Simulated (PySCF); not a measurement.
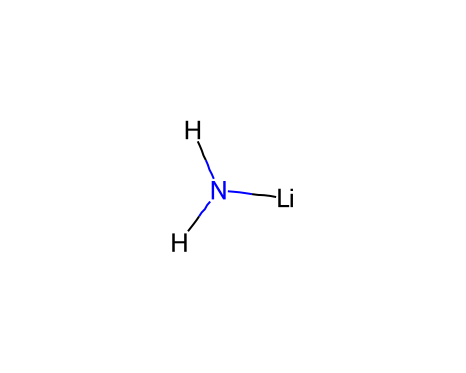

A structural formula.

Give its SMILES.

Answer. [Li][NH2]

What is the molecular formula?

Answer. H2LiN.

An optimisation with GFN2-xTB gave a structure of which point group?

Answer. C2v.

More results for the same structure follow; atom numbers are the same in all pictures, views and colours differ. Computed geometry: GFN2-xTB optimisation. No frequency run is at hand to confirm it as a minimum.

## Core levels

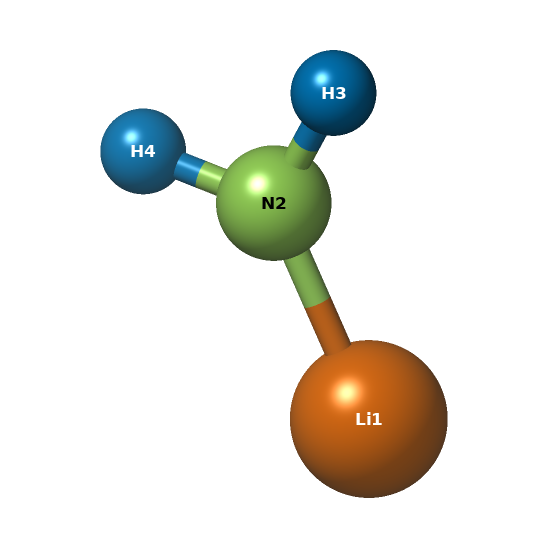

No frequency run is at hand to confirm it as a minimum. Method: delta-SCF UKS SCAN, pcX-2 on the ionised atom, pcseg-1 elsewhere, spin-free X2C (PySCF 2.14.0).

Give the core-electron binding energies (to vacuum) of Li1 1s, N2 1s.

```tsv
atom	level	binding energy (eV)
Li1	1s	63.0
N2	1s	401.5
```

## Polarisability

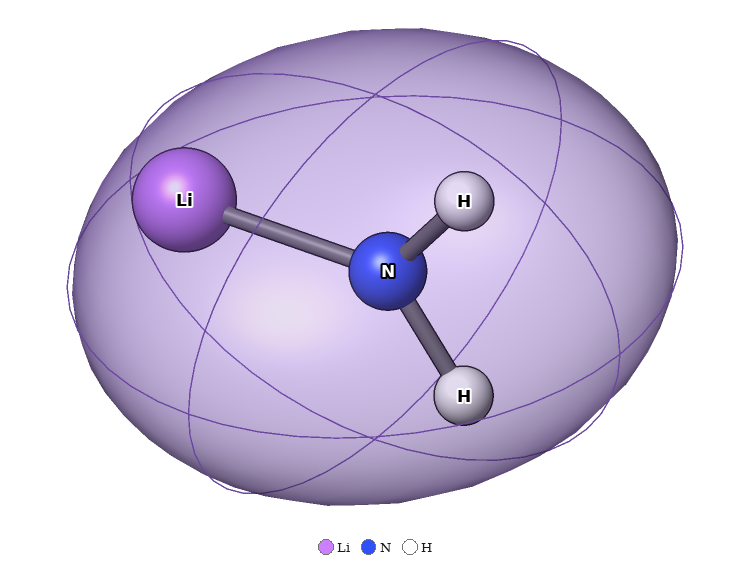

The ellipsoid shows the static dipole polarisability: its half-axes are proportional to the principal values. No frequency run is at hand to confirm it as a minimum. Computed with ωB97X-D/def2-SVPD (PySCF 2.14.0).

Give the principal values, the mean and the anisotropy.

Answer. Principal values 18.9, 27.4, 31.2 bohr³; mean 25.8 bohr³ (3.83 Å³); anisotropy 10.9 bohr³, so the longest axis is 1.65 times the shortest.

## Excitation

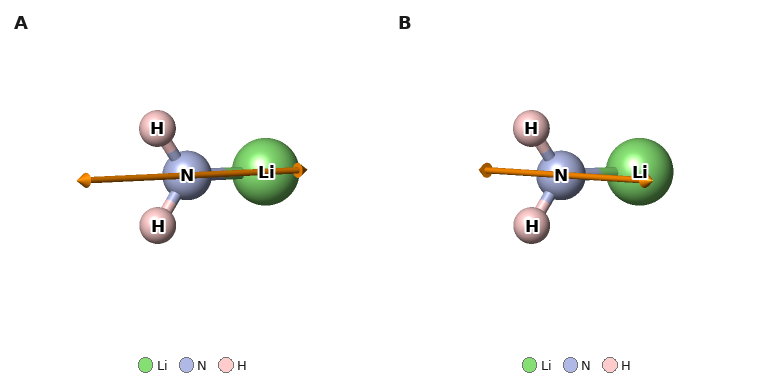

The double arrows show the directions of two transition dipoles from the ground state (lengths mean nothing). No frequency run is at hand to confirm it as a minimum. Level of theory: TDDFT ωB97X-D/def2-SVPD, vertical, gas phase, core orbitals frozen in the response (PySCF 2.14.0).

One belongs to singlet state 1 and one to singlet state 4. Which is which?

Answer. A: state 4, 4.87 eV (254 nm), oscillator strength 0.075, mainly HOMO → LUMO+2 (weight 0.98).
B: state 1, 2.93 eV (423 nm), oscillator strength 0.047, mainly HOMO → LUMO (weight 0.90); polarised normal to the molecular plane.

The geometry is semi-empirical. Around Li such bond lengths and angles can be off by a tenth of an ångström or more and by several degrees, and values that hang on the shape move with them.

Of two timed runs behind this (inputs of 4 atoms), the shorter took 1 s of wall time and the longer 1.2 s, on one thread (processor not recorded). For example: TDDFT wB97X-D/def2-SVPD, 1 s.
